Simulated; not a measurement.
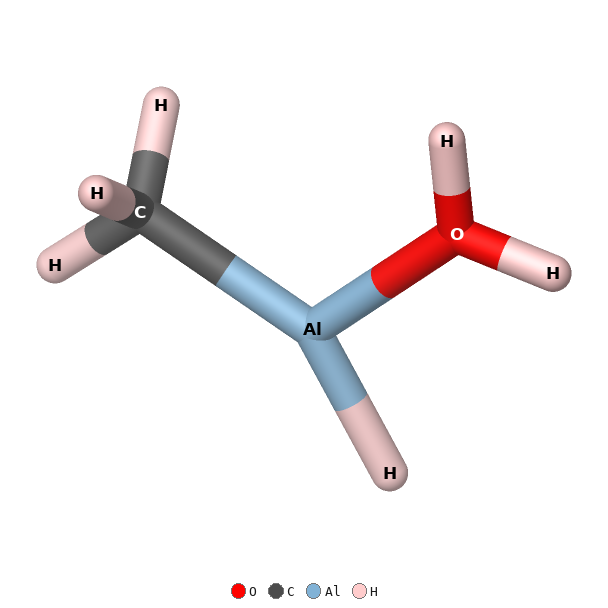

State: charge +1, singlet. Computed geometry: PBE0-D4/def2-TZVP optimisation. No frequency run is at hand to confirm it as a minimum. Method: RKS PBE0-D4/def2-TZVPP.

### Give the HOMO energy (Kohn–Sham orbital) at this level.

−13.57 eV.

### What is the dispersion correction?

−7.6 kJ/mol.

### What is the HOMO–LUMO gap?

7.66 eV.

Run time: the PBE0-D4/def2-TZVPP run behind this (9 atoms in its input) took 2 s (wall time) on 2 threads of Arm Neoverse V2. The host was shared, and the program was a development build.
